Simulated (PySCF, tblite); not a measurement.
# C₃H₉Si+: changes of charge, part 2 of 4

tblite 0.8.0 and PySCF 2.14.0. Atoms count from 0. Earlier steps stand in the parts before.

### 10 Optimising the geometry with GFN2-xTB

This step treats C₃H₉Si radical, labelled `C[Si](C)C` (the label fixes atoms and charge, not where charge and spin sit).

What the job is given:

```
{"job": {"kind": "relax", "xc": "GFN2-xTB", "basis": "xTB"}, "charge": 0, "multiplicity": 2}
C     -1.440200     1.087400     0.007800
Si    -0.016500    -0.011400     0.034000
C      1.671300     0.697000     0.316600
C     -0.207500    -1.816000    -0.112700
H     -1.231600     2.014000    -0.532400
H     -1.688700     1.404700     1.043600
H     -2.356000     0.621000    -0.410800
H      1.981100     1.196100    -0.627000
H      2.419600    -0.052800     0.581800
H      1.615600     1.501400     1.077600
H      0.677900    -2.310700    -0.539500
H     -1.118500    -2.119900    -0.650200
H     -0.320900    -2.234400     0.950800
```

What it wrote:

```text
step      E/eV     max force
  0    -343.65476    3.083
  1    -343.90087    1.032
  2    -343.95613    0.869
  3    -344.00952    0.891
  4    -344.11133    1.207
  5    -344.14974    0.793
  6    -344.18435    0.339
  7    -344.19430    0.413
  8    -344.22698    0.492
  9    -344.24726    0.486
 10    -344.27818    0.559
 11    -344.31197    0.649
 12    -344.34507    0.463
 13    -344.36626    0.384
 14    -344.39134    0.359
 15    -344.40541    0.264
 16    -344.41684    0.271
 17    -344.42613    0.307
 18    -344.43391    0.160
 19    -344.43856    0.155
 20    -344.44117    0.131
 21    -344.44281    0.091
 22    -344.44368    0.059
 23    -344.44406    0.037
 24    -344.44420    0.028
 25    -344.44429    0.026
 26    -344.44442    0.038
 27    -344.44458    0.039
 28    -344.44473    0.037
 29    -344.44485    0.031
 30    -344.44493    0.029
 31    -344.44501    0.026
 32    -344.44514    0.040
 33    -344.44535    0.059
 34    -344.44569    0.065
 35    -344.44614    0.079
 36    -344.44671    0.083
 37    -344.44745    0.084
 38    -344.44838    0.111
 39    -344.44927    0.095
 40    -344.44981    0.040
 41    -344.45000    0.028
 42    -344.45009    0.026
 43    -344.45023    0.042
 44    -344.45050    0.059
 45    -344.45101    0.073
 46    -344.45148    0.085
 47    -344.45239    0.091
 48    -344.45293    0.070
 49    -344.45414    0.091
 50    -344.45509    0.095
 51    -344.45708    0.124
 52    -344.45854    0.107
 53    -344.46001    0.173
 54    -344.46156    0.116
 55    -344.46303    0.101
 56    -344.46404    0.087
 57    -344.46456    0.103
 58    -344.46507    0.065
 59    -344.46550    0.126
 60    -344.46622    0.096
 61    -344.46689    0.038
 62    -344.46714    0.064
 63    -344.46745    0.045
 64    -344.46778    0.055
 65    -344.46803    0.043
 66    -344.46810    0.035
 67    -344.46817    0.015
 68    -344.46820    0.013
 69    -344.46823    0.017
 70    -344.46827    0.020
 71    -344.46833    0.017
 72    -344.46838    0.018
 73    -344.46842    0.015
 74    -344.46845    0.015
 75    -344.46849    0.014
 76    -344.46854    0.017
 77    -344.46862    0.022
 78    -344.46873    0.029
 79    -344.46886    0.039
 80    -344.46903    0.045
 81    -344.46935    0.045
 82    -344.46976    0.055
 83    -344.47010    0.042
 84    -344.47026    0.017
 85    -344.47030    0.015
 86    -344.47033    0.018
 87    -344.47037    0.015
 88    -344.47040    0.023
 89    -344.47044    0.022
 90    -344.47047    0.015
 91    -344.47050    0.011
 92    -344.47053    0.012
 93    -344.47059    0.017
 94    -344.47065    0.021
 95    -344.47073    0.023
 96    -344.47081    0.021
 97    -344.47089    0.021
 98    -344.47099    0.022
 99    -344.47109    0.021
100    -344.47117    0.023
101    -344.47124    0.016
102    -344.47128    0.017
103    -344.47130    0.008
```

The steps of the relaxation: (not every step is listed)

```
step  energy from step 0 (eV)  largest force (eV/Å)
   0                   0.0000                3.0833
   1                  -0.2461                1.0320
   2                  -0.3014                0.8692
   3                  -0.3548                0.8908
   4                  -0.4566                1.2066
   5                  -0.4950                0.7931
   6                  -0.5296                0.3394
   7                  -0.5395                0.4129
   8                  -0.5722                0.4923
  17                  -0.7714                0.3070
  26                  -0.7897                0.0384
  35                  -0.7914                0.0794
  44                  -0.7957                0.0593
  53                  -0.8053                0.1731
  62                  -0.8124                0.0643
  71                  -0.8136                0.0171
  80                  -0.8143                0.0452
  89                  -0.8157                0.0223
  98                  -0.8162                0.0216
  99                  -0.8163                0.0212
 100                  -0.8164                0.0226
 101                  -0.8165                0.0161
 102                  -0.8165                0.0166
 103                  -0.8165                0.0083
```

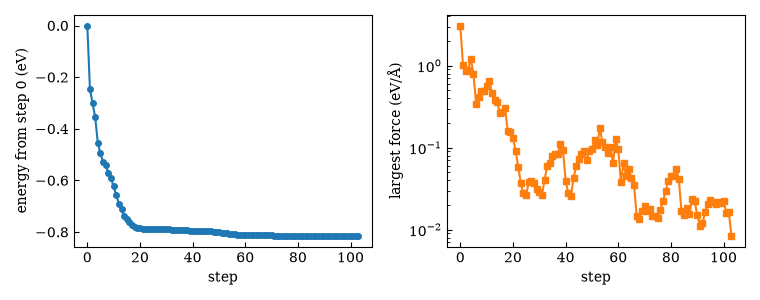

Energy and force, step by step.

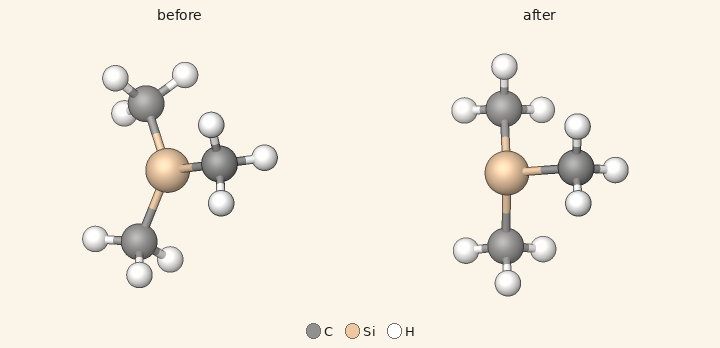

Before and after, at one scale.

Distances of close pairs at the start and the end, largest changes first:

| bond | before (Å) | after (Å) | change (Å) |
| --- | --- | --- | --- |
| C0–Si1 | 1.799 | 1.908 | +0.109 |
| Si1–C3 | 1.821 | 1.908 | +0.087 |
| C3–H12 | 1.148 | 1.089 | -0.059 |
| Si1–C2 | 1.852 | 1.908 | +0.056 |
| C2–H7 | 1.112 | 1.086 | -0.026 |
| C0–H6 | 1.110 | 1.086 | -0.024 |
| C0–H5 | 1.111 | 1.089 | -0.022 |
| C2–H9 | 1.109 | 1.089 | -0.020 |

The end geometry stands in the next job.

### 11 Harmonic vibrations with GFN2-xTB

What the job is given:

```
{"job": {"kind": "ir", "xc": "GFN2-xTB", "basis": "xTB"}, "charge": 0, "multiplicity": 2}
C     -1.421057     1.098823    -0.117731
Si     0.068908    -0.005056    -0.564993
C      1.663498     0.688514     0.219986
C     -0.231778    -1.793024     0.028353
H     -1.273266     2.121095    -0.451847
H     -1.570789     1.121079     0.960961
H     -2.338037     0.733141    -0.569202
H      1.859409     1.705292    -0.105863
H      2.529511     0.086344    -0.037079
H      1.581369     0.700847     1.305962
H      0.589422    -2.448210    -0.245568
H     -1.141091    -2.207293    -0.396168
H     -0.330605    -1.824993     1.112700
```

What it wrote:

```text
mode    cm-1     km/mol
  1      97.1      0.00
  2     109.5      0.01
  3     111.2      0.01
  4     171.0      2.53
  5     171.3      2.54
  6     202.7      2.96
  7     637.0      2.81
  8     738.1     26.89
  9     738.7     26.72
 10     782.1      0.00
 11     785.9      0.52
 12     786.0      0.39
 13     854.6    164.33
 14     855.1    165.22
 15     865.2    124.87
 16    1362.1      3.32
 17    1362.6      3.36
 18    1372.0      0.01
 19    1481.1      0.00
 20    1486.7      0.10
 21    1487.2      0.12
 22    1490.8      1.01
 23    1490.9      0.96
 24    1498.4      0.36
 25    2985.8      0.28
 26    2986.6      1.12
 27    2993.1     98.11
 28    3041.9      0.52
 29    3044.0      6.01
 30    3044.4     12.32
 31    3045.8     21.35
 32    3048.6     61.02
 33    3049.0     66.45
ZPE 288.159  H(298)-E 310.608  G(298)-E 208.126 kJ/mol  S 343.72 J/(mol K)
```

The strongest bands and the atoms that carry them (share of the mass-weighted mode):

```csv
cm⁻¹,km/mol,atoms
738,26.9,"Si1 24 %, C2 23 %, C3 17 %"
739,26.7,"C0 26 %, Si1 24 %, C3 12 %"
855,164.3,"H6 19 %, H4 18 %, Si1 18 %"
855,165.2,"Si1 18 %, H8 17 %, H10 16 %, H7 12 %"
865,124.9,"H5 16 %, H12 15 %, H9 15 %"
2993,98.1,"H9 41 %, H5 27 %, H12 25 %"
3049,61.0,"H6 29 %, H8 21 %, H10 20 %, H4 18 %"
3049,66.5,"H7 40 %, H11 18 %, H4 17 %, H6 14 %"
```

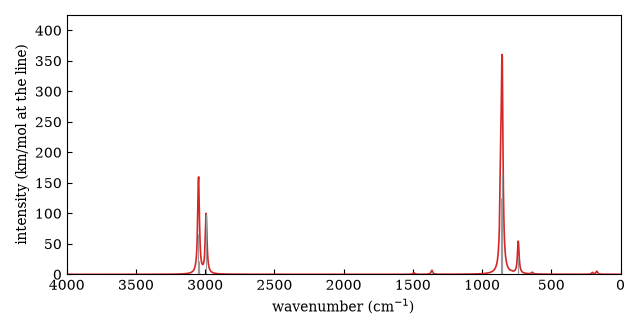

The infrared spectrum from these modes, unscaled. Lines are broadened to a width of 14 cm⁻¹ (Lorentzian).

### 12 Geometry optimisation at PBE0-D3(BJ)/def2-SVP

This step treats C3H9Si radical, labelled `C[Si](C)C` (the label fixes atoms and charge, not where charge and spin sit).

The job, as its differences from that of step 11:

```diff
@@ -1,2 +1,2 @@
-{"job": {"kind": "ir", "xc": "GFN2-xTB", "basis": "xTB"}, "charge": 0, "multiplicity": 2}
+{"job": {"xc": "PBE0", "basis": "def2-SVP", "d3": "d3bj", "grid": 1, "kind": "geom"}, "charge": 0, "multiplicity": 2}
 C     -1.421057     1.098823    -0.117731
```

What it wrote:

```text
step   0  E = -408.76345478  max force = 0.013929
step   1  E = -408.76517864  max force = 0.001014
step   2  E = -408.76519919  max force = 0.000349
step   3  E = -408.76520100  max force = 0.000198
optimisation converged
```

Wall time 20 s (1 thread of Arm Neoverse V1, shared host); peak memory 0.44 GiB.

Along the way:

```csv
step,energy from step 0 (eV),largest force component (eV/Å)
0,0.0000,0.7163
1,-0.0469,0.0521
2,-0.0475,0.0179
3,-0.0475,0.0102
```

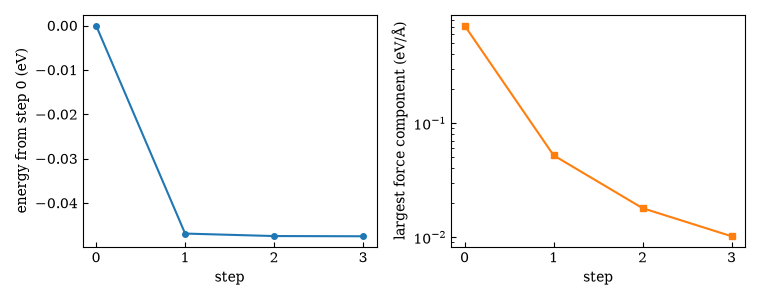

Energy and largest force along the relaxation.

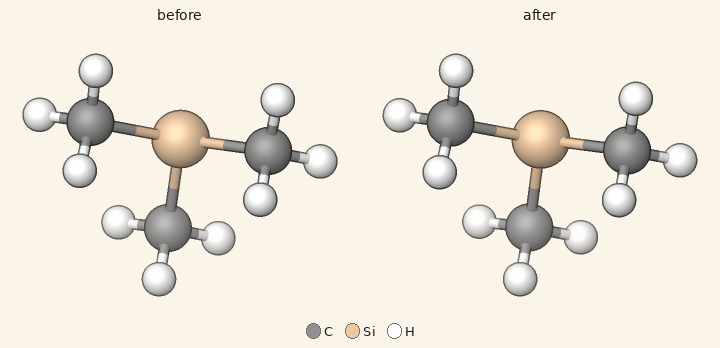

Before and after, at one scale.

Close pairs (by a distance rule), those that changed most:

```csv
bond,before (Å),after (Å),change (Å)
Si1–C2,1.908,1.888,-0.020
Si1–C3,1.908,1.888,-0.020
C0–Si1,1.908,1.888,-0.020
C2–H9,1.089,1.104,+0.015
C0–H5,1.089,1.104,+0.015
C2–H7,1.086,1.101,+0.015
C0–H6,1.086,1.101,+0.015
C0–H4,1.086,1.101,+0.015
```

The final coordinates are the input of the step that follows.

| at the end point | value |
| --- | --- |
| point group (found at 0.08 Å tolerance) | C3v |
| rotational constants (GHz, main isotopes) | 5.452, 5.447, 3.098 |
| dipole moment (D) | 0.63 |
| ⟨S²⟩ | 0.752 |

### 13 Harmonic vibrations (C3H9Si radical, C[Si](C)C): PBE0-D3(BJ)/def2-SVP

What the job is given:

```
{"job": {"xc": "PBE0", "basis": "def2-SVP", "d3": "d3bj", "grid": 2, "kind": "hessian"}, "charge": 0, "multiplicity": 2}
C     -1.418502     1.072300    -0.118741
Si     0.068424    -0.006955    -0.552857
C      1.641114     0.700739     0.215404
C     -0.211942    -1.779711     0.033321
H     -1.273697     2.108186    -0.461864
H     -1.569567     1.096071     0.975117
H     -2.341690     0.687974    -0.578811
H      1.826696     1.730404    -0.126667
H      2.521233     0.092871    -0.044856
H      1.556495     0.719447     1.316474
H      0.631688    -2.431463    -0.240955
H     -1.126854    -2.205290    -0.406629
H     -0.319109    -1.808883     1.132209
```

What it wrote:

```text
coarse grid: 10464 points
cycle   1  E = -408.6552191952  dE = -5.132e-02  |g| = 3.196e-01  |ddm| = 2.390e+00
cycle   2  E = -408.6462523112  dE =  8.967e-03  |g| = 3.474e-01  |ddm| = 6.551e-01
cycle   3  E = -408.7122966389  dE = -6.604e-02  |g| = 1.140e-02  |ddm| = 3.324e-01
cycle   4  E = -408.7124049718  dE = -1.083e-04  |g| = 5.060e-03  |ddm| = 3.079e-02
cycle   5  E = -408.7124248091  dE = -1.984e-05  |g| = 7.787e-04  |ddm| = 9.698e-03
cycle   6  E = -408.7124257524  dE = -9.433e-07  |g| = 1.629e-04  |ddm| = 2.438e-03
final grid: 93904 points
cycle   7  E = -408.7651797404  dE = -1.469e-05  |g| = 4.933e-03  |ddm| = 1.236e-02
cycle   8  E = -408.7651763838  dE =  3.357e-06  |g| = 5.565e-03  |ddm| = 9.388e-03
cycle   9  E = -408.7651927655  dE = -1.638e-05  |g| = 7.902e-05  |ddm| = 5.046e-03
cycle  10  E = -408.7651927694  dE = -3.934e-09  |g| = 3.360e-05  |ddm| = 1.783e-04
cycle  11  E = -408.7651927702  dE = -7.966e-10  |g| = 5.445e-06  |ddm| = 7.155e-05
cycle  12  E = -408.7651927702  dE = -2.001e-11  |g| = 3.461e-06  |ddm| = 1.266e-05
converged SCF energy = -408.7651927702

mode    cm-1
  1     139.1
  2     151.4
  3     151.5
  4     198.3
  5     198.7
  6     220.0
  7     609.0
  8     675.3
  9     675.4
 10     675.9
 11     722.4
 12     722.5
 13     855.4
 14     855.6
 15     860.0
 16    1247.5
 17    1247.6
 18    1258.3
 19    1414.8
 20    1422.1
 21    1422.1
 22    1428.3
 23    1428.4
 24    1439.8
 25    3039.8
 26    3039.9
 27    3040.6
 28    3139.8
 29    3139.9
 30    3140.0
 31    3166.4
 32    3166.6
 33    3166.7
ZPE 287.457  H(298)-E 309.459  G(298)-E 208.888 kJ/mol  S 337.31 J/(mol K)
```

Wall time 5.1 min (1 thread of Arm Neoverse V1, shared host); peak memory 1.8 GiB.

Zero-point energy 287.46 kJ/mol (xTB gave 288.16).

### 14 Single point (C₃H₉Si+): PBE0-D3(BJ)/ma-def2-TZVP

Geometry: PBE0-D3(BJ)/def2-SVP, that of another charge or spin state.

The job, as its differences from that of step 13:

```diff
@@ -1,2 +1,2 @@
-{"job": {"xc": "PBE0", "basis": "def2-SVP", "d3": "d3bj", "grid": 2, "kind": "hessian"}, "charge": 0, "multiplicity": 2}
+{"job": {"kind": "sp", "xc": "PBE0", "basis": "ma-def2-TZVP", "d3": "d3bj", "grid": 2}, "charge": 1, "multiplicity": 1}
 C     -1.418502     1.072300    -0.118741
```

What it wrote:

```text
coarse grid: 10464 points
cycle   1  E = -408.6660353904  dE =  2.387e-01  |g| = 5.135e-01  |ddm| = 2.368e+00
cycle   2  E = -408.6353383641  dE =  3.070e-02  |g| = 6.189e-01  |ddm| = 9.968e-01
cycle   3  E = -408.7376198360  dE = -1.023e-01  |g| = 3.300e-02  |ddm| = 5.147e-01
cycle   4  E = -408.7379377892  dE = -3.180e-04  |g| = 1.415e-02  |ddm| = 4.447e-02
cycle   5  E = -408.7379965531  dE = -5.876e-05  |g| = 7.755e-04  |ddm| = 1.333e-02
cycle   6  E = -408.7379967536  dE = -2.005e-07  |g| = 3.351e-04  |ddm| = 1.060e-03
final grid: 93904 points
cycle   7  E = -408.7287647825  dE = -3.969e-05  |g| = 7.276e-03  |ddm| = 4.171e-02
cycle   8  E = -408.7287603675  dE =  4.415e-06  |g| = 8.342e-03  |ddm| = 9.502e-03
cycle   9  E = -408.7287774700  dE = -1.710e-05  |g| = 4.295e-04  |ddm| = 5.509e-03
cycle  10  E = -408.7287775260  dE = -5.602e-08  |g| = 1.189e-04  |ddm| = 5.253e-04
cycle  11  E = -408.7287775306  dE = -4.540e-09  |g| = 1.912e-05  |ddm| = 1.260e-04
converged SCF energy = -408.7287775306
```

Wall time 6.1 s (1 thread of Arm Neoverse V1, shared host); peak memory 0.61 GiB.

### 15 Single point (C₃H₉Si radical, C[Si](C)C): PBE0-D3(BJ)/ma-def2-TZVP

Geometry: PBE0-D3(BJ)/def2-SVP.

The job, as its differences from that of step 14:

```diff
@@ -1,2 +1,2 @@
-{"job": {"kind": "sp", "xc": "PBE0", "basis": "ma-def2-TZVP", "d3": "d3bj", "grid": 2}, "charge": 1, "multiplicity": 1}
+{"job": {"kind": "sp", "xc": "PBE0", "basis": "ma-def2-TZVP", "d3": "d3bj", "grid": 2}, "charge": 0, "multiplicity": 2}
 C     -1.418502     1.072300    -0.118741
```

What it wrote:

```text
final grid: 93904 points
cycle   1  E = -408.9704262102  dE = -1.308e-02  |g| = 2.023e-01  |ddm| = 1.280e+00
cycle   2  E = -408.9736103492  dE = -3.184e-03  |g| = 1.991e-01  |ddm| = 9.314e-01
cycle   3  E = -408.9968713320  dE = -2.326e-02  |g| = 8.547e-03  |ddm| = 2.684e-01
cycle   4  E = -408.9969125421  dE = -4.121e-05  |g| = 5.009e-03  |ddm| = 1.955e-02
cycle   5  E = -408.9969273298  dE = -1.479e-05  |g| = 8.381e-04  |ddm| = 9.111e-03
cycle   6  E = -408.9969281424  dE = -8.125e-07  |g| = 2.883e-04  |ddm| = 5.801e-03
cycle   7  E = -408.9969282174  dE = -7.507e-08  |g| = 9.530e-05  |ddm| = 1.043e-03
cycle   8  E = -408.9969282269  dE = -9.465e-09  |g| = 1.725e-05  |ddm| = 2.131e-04
converged SCF energy = -408.9969282269
```

Run time: 15 s. Hardware: 1 thread of Arm Neoverse V1, shared host; peak memory 0.67 GiB.

### 16 Single point (C₃H₉Si+): PBE0-D3(BJ)/ma-def2-TZVP in acetonitrile

Geometry: PBE0-D3(BJ)/def2-SVP.

What the job is given:

```
{"job": {"kind": "sp", "xc": "PBE0", "basis": "ma-def2-TZVP", "d3": "d3bj", "grid": 2, "solvent": "acetonitrile"}, "charge": 1, "multiplicity": 1}
C     -1.456491     1.093502     0.013043
Si    -0.005754    -0.020045     0.056998
C      1.653819     0.704589     0.313416
C     -0.205021    -1.830592    -0.092127
H     -1.228401     2.017885    -0.543778
H     -1.677705     1.406385     1.052421
H     -2.356417     0.615130    -0.399772
H      1.969693     1.187129    -0.631983
H      2.410544    -0.045930     0.582999
H      1.624949     1.504123     1.072287
H      0.684820    -2.306683    -0.532611
H     -1.110024    -2.113172    -0.650111
H     -0.309740    -2.236735     0.934183
```

What it wrote:

```text
final grid: 93904 points
cycle   1  E = -408.8543207463  dE = -5.027e-04  |g| = 2.043e-02  |ddm| = 1.548e-01
cycle   2  E = -408.8543699907  dE = -4.924e-05  |g| = 1.687e-02  |ddm| = 4.022e-02
cycle   3  E = -408.8544547627  dE = -8.477e-05  |g| = 8.160e-04  |ddm| = 1.646e-02
cycle   4  E = -408.8544548380  dE = -7.525e-08  |g| = 2.623e-04  |ddm| = 8.855e-04
cycle   5  E = -408.8544548518  dE = -1.379e-08  |g| = 1.253e-04  |ddm| = 3.951e-04
cycle   6  E = -408.8544548556  dE = -3.838e-09  |g| = 8.678e-06  |ddm| = 9.065e-05
converged SCF energy = -408.8544548556
```

Run time: 5.9 s. Hardware: 1 thread of Arm Neoverse V1, shared host; peak memory 0.71 GiB.

### 17 Single point (C₃H₉Si radical, C[Si](C)C): PBE0-D3(BJ)/ma-def2-TZVP in acetonitrile

Geometry: PBE0-D3(BJ)/def2-SVP.

What the job is given:

```
{"job": {"kind": "sp", "xc": "PBE0", "basis": "ma-def2-TZVP", "d3": "d3bj", "grid": 2, "solvent": "acetonitrile"}, "charge": 0, "multiplicity": 2}
C     -1.418502     1.072300    -0.118741
Si     0.068424    -0.006955    -0.552857
C      1.641114     0.700739     0.215404
C     -0.211942    -1.779711     0.033321
H     -1.273697     2.108186    -0.461864
H     -1.569567     1.096071     0.975117
H     -2.341690     0.687974    -0.578811
H      1.826696     1.730404    -0.126667
H      2.521233     0.092871    -0.044856
H      1.556495     0.719447     1.316474
H      0.631688    -2.431463    -0.240955
H     -1.126854    -2.205290    -0.406629
H     -0.319109    -1.808883     1.132209
```

What it wrote:

```text
final grid: 93904 points
cycle   1  E = -408.9993761564  dE = -1.812e-04  |g| = 4.702e-03  |ddm| = 9.199e-02
cycle   2  E = -408.9993910457  dE = -1.489e-05  |g| = 3.124e-03  |ddm| = 3.908e-02
cycle   3  E = -408.9993964354  dE = -5.390e-06  |g| = 8.398e-04  |ddm| = 3.708e-03
cycle   4  E = -408.9993970293  dE = -5.939e-07  |g| = 3.408e-04  |ddm| = 5.317e-03
cycle   5  E = -408.9993971650  dE = -1.357e-07  |g| = 4.553e-05  |ddm| = 3.626e-03
cycle   6  E = -408.9993971680  dE = -2.969e-09  |g| = 1.522e-05  |ddm| = 4.886e-04
converged SCF energy = -408.9993971680
```

Wall time 9.2 s (1 thread of Arm Neoverse V1, shared host); peak memory 0.7 GiB.

### 18 Changes of charge: PBE0-D3(BJ)/ma-def2-TZVP

This step combines the energies above: geometries from PBE0-D3(BJ)/def2-SVP, zero-point and thermal terms from PBE0-D3(BJ)/def2-SVP.

What the job is given:

```
{"job": {"kind": "rx", "dirs": [-1], "geom": {"xc": "PBE0", "basis": "def2-SVP", "d3": "d3bj", "grid": 1}, "hess": 1, "level": {"xc": "PBE0", "basis": "ma-def2-TZVP", "d3": "d3bj", "solvents": ["acetonitrile"]}}, "charge": 1, "multiplicity": 1}
C     -1.456491     1.093502     0.013043
Si    -0.005754    -0.020045     0.056998
C      1.653819     0.704589     0.313416
C     -0.205021    -1.830592    -0.092127
H     -1.228401     2.017885    -0.543778
H     -1.677705     1.406385     1.052421
H     -2.356417     0.615130    -0.399772
H      1.969693     1.187129    -0.631983
H      2.410544    -0.045930     0.582999
H      1.624949     1.504123     1.072287
H      0.684820    -2.306683    -0.532611
H     -1.110024    -2.113172    -0.650111
H     -0.309740    -2.236735     0.934183
```

Output (the driver's rows laid out field by field):

```text
ionisation and electron attachment, PBE0-D3(BJ)/ma-def2-TZVP // PBE0-D3(BJ)/def2-SVP

row 1
  change                  reduction
  charge                  0
  multiplicity            2
  vertical_ev             5.5712
  vertical_s2             0.757
  formula                 C3H9Si
  smiles                  C[Si](C)C
  kept                    yes
  pieces                  1
  point_group             C3v
  adiabatic_electronic_ev 6.2698
  adiabatic_ev            6.2479
  free_energy_ev          6.2149
  s2                      0.752
  bonds_moved             1 3 1.828 1.888; 1 2 1.829 1.888; 0 1 1.829 1.888; 2 7 1.107 1.101
  spin_on                 1 Si 0.884
  charge_moved            1 Si -0.592
  vertical_back_ev        7.2968
  relaxation_parent_ev    1.027
  relaxation_ion_ev       0.6986
  reorganisation_ev       1.7256
  solution                solvent acetonitrile, absolute_potential_v 3.8892, solvation_parent_kj -230.88, solvation_ion_kj -6.48
```

It took 12 min on 1 thread of Arm Neoverse V1, shared host; peak memory 0.7 GiB.

Energy taken up on oxidation, or given off on reduction (eV; adiabatic with zero-point energy):

| change | product | vertical | adiabatic | free energy | reorganisation | ⟨S²⟩ |
| --- | --- | --- | --- | --- | --- | --- |
| reduction (multiplicity 2) | C[Si](C)C | 5.57 | 6.25 | 6.21 | 1.73 | 0.75 |

On reduction to multiplicity 2 charge changes most on Si1 (-0.59 e); the spin sits on Si1 (0.88); the bond Si1–C3 goes from 1.828 to 1.888 Å; the absolute potential is 3.89 V in acetonitrile.

### 19 Single point (C3H9Si+): PBE0-D3(BJ)/aug-pcseg-1

Geometry: PBE0-D3(BJ)/def2-SVP.

The job, as its differences from that of step 18:

```diff
@@ -1,2 +1,2 @@
-{"job": {"kind": "rx", "dirs": [-1], "geom": {"xc": "PBE0", "basis": "def2-SVP", "d3": "d3bj", "grid": 1}, "hess": 1, "level": {"xc": "PBE0", "basis": "ma-def2-TZVP", "d3": "d3bj", "solvents": ["acetonitrile"]}}, "charge": 1, "multiplicity": 1}
+{"job": {"kind": "sp", "xc": "PBE0", "basis": "aug-pcseg-1", "d3": "d3bj", "grid": 2}, "charge": 1, "multiplicity": 1}
 C     -1.456491     1.093502     0.013043
```

What it wrote:

```text
coarse grid: 10464 points
cycle   1  E = -408.6026301599  dE =  3.229e-01  |g| = 4.429e-01  |ddm| = 4.925e+00
cycle   2  E = -408.6005972419  dE =  2.033e-03  |g| = 4.464e-01  |ddm| = 1.474e+00
cycle   3  E = -408.6551456397  dE = -5.455e-02  |g| = 1.785e-02  |ddm| = 6.670e-01
cycle   4  E = -408.6552284904  dE = -8.285e-05  |g| = 3.467e-03  |ddm| = 3.834e-02
cycle   5  E = -408.6552317142  dE = -3.224e-06  |g| = 1.126e-03  |ddm| = 1.088e-02
final grid: 93904 points
cycle   6  E = -408.6778704712  dE = -1.572e-05  |g| = 7.356e-03  |ddm| = 6.295e-02
cycle   7  E = -408.6778690507  dE =  1.421e-06  |g| = 7.805e-03  |ddm| = 1.443e-02
cycle   8  E = -408.6778846029  dE = -1.555e-05  |g| = 1.736e-04  |ddm| = 7.591e-03
cycle   9  E = -408.6778846118  dE = -8.871e-09  |g| = 5.931e-05  |ddm| = 5.506e-04
converged SCF energy = -408.6778846118
```

Run time: 4.4 s. Hardware: 1 thread of Arm Neoverse V1, shared host; peak memory 0.59 GiB.

[end of part 2 of 4]
